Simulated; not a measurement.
## Electronic structure of C₂H₆S₂ (SMILES CCSS) in real space

```tsv
atom	x (Å)	y (Å)	z (Å)
C	0.3060	-0.2201	-0.6288
C	0.6274	1.0790	-1.3493
S	-0.3264	1.3470	-2.8985
S	-2.2817	1.5757	-2.1918
H	-0.7483	-0.2343	-0.3111
H	0.9296	-0.3269	0.2741
H	0.4830	-1.0905	-1.2793
H	1.6735	1.1000	-1.7004
H	0.4801	1.9548	-0.6990
H	-2.6676	0.2734	-2.2241
```

Geometry: B3LYP-D3(BJ)/def2-SVP.

The calculation used an electronic-structure code, isolated molecule in a Gaussian basis; Kohn-Sham density functional theory, functional PBE0.

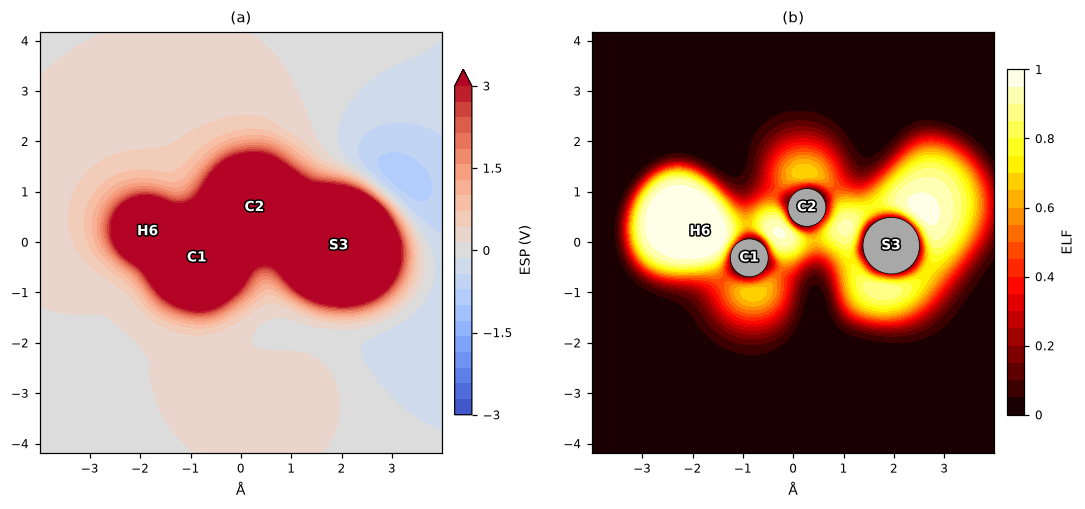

Figure 1. (a) molecular electrostatic potential; (b) electron localisation function on the plane of atoms C1, C2 and S3. Grey discs cover the atomic cores in the ELF map.

Q: Interpret the plot.

A: The section cuts through C, S and H sites.
C–C (1.52 Å): the ELF peaks at about 0.95 between the atoms (localised, covalent bonding).
C–S (1.84 Å): the ELF peaks at about 0.90 between the atoms; a shared electron pair.
C–H (1.10 Å): the ELF climbs to about 1 towards the hydrogen, as it does in any bond to H (a covalent bond by its length).
The ELF also peaks beside S3, away from the bonds: lone-pair regions.
In this plane, outside the dense part of the molecule, the potential is most negative (−0.9 V) near S3.

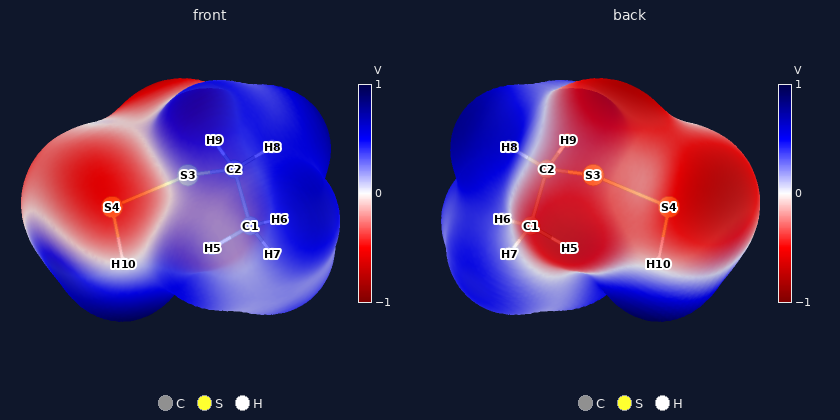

Figure 2. The molecular electrostatic potential painted on the density surface at 0.001 e/bohr³, seen from the front and from behind; red is negative and blue positive.

Q: Where is the surface potential most negative and most positive?

A: The most negative region (about −0.7 V) lies over S3 and S4, the most positive (about +0.9 V) over H10.

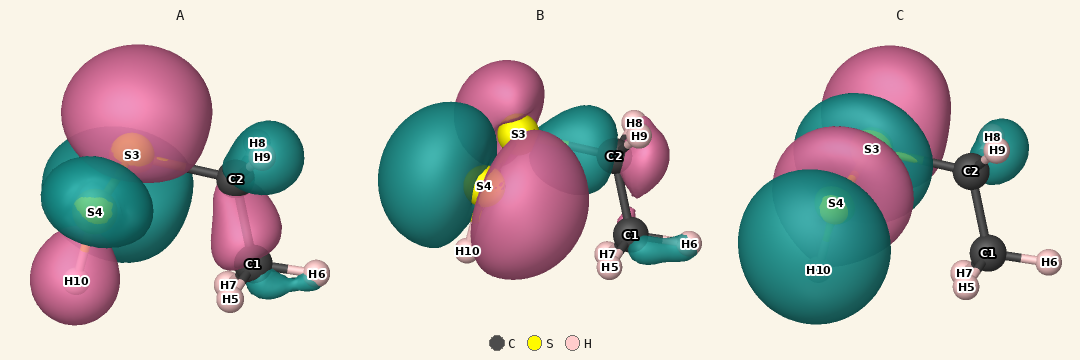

Figure 3. Three frontier orbitals at ±0.08 Å⁻³ᐟ² (teal and pink are the two phases), in no order.

Q: Which picture is the HOMO−1, the HOMO and the LUMO?

A: B is the HOMO−1 (−7.36 eV). By Hirshfeld shares it lies mainly on S4 (about 75 %), S3 (about 15 %) and C2 (about 5 %); largely a lone pair of S4. A is the HOMO (−6.99 eV). Its weight (Hirshfeld) is mainly on S3 (about 75 %) and S4 (about 10 %); largely a lone pair of S3. C is the LUMO (−0.99 eV). It lies mainly on S4 (about 45 %), S3 (about 40 %) and H10 (about 5 %).

Q: What is the HOMO–LUMO gap?

A: 6.00 eV between the orbital energies.

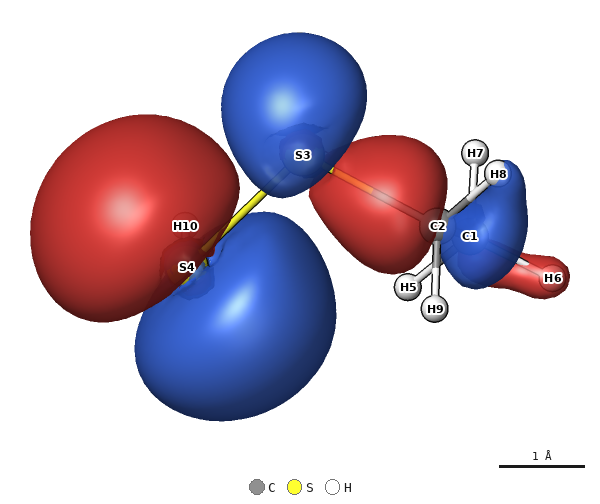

Figure 4. The HOMO−1 at ±0.08 Å⁻³ᐟ² (red and blue are the two phases), seen from one side.

Q: What is the character of this orbital?

A: By Hirshfeld shares it lies mainly on S4 (about 75 %), S3 (about 15 %) and C2 (about 5 %); largely a lone pair of S4. Its energy is −7.36 eV.

Cost: the run behind this (10 atoms in its input) needed 6.3 s (wall time) on 2 threads of Arm Neoverse V2. The command was `dft run input.yaml --threads 2 --pin off --max-ram 4350MiB --events-out events.jsonl --progress --plain --runs-dir runs`. The host was shared with other jobs. The program was a development build.
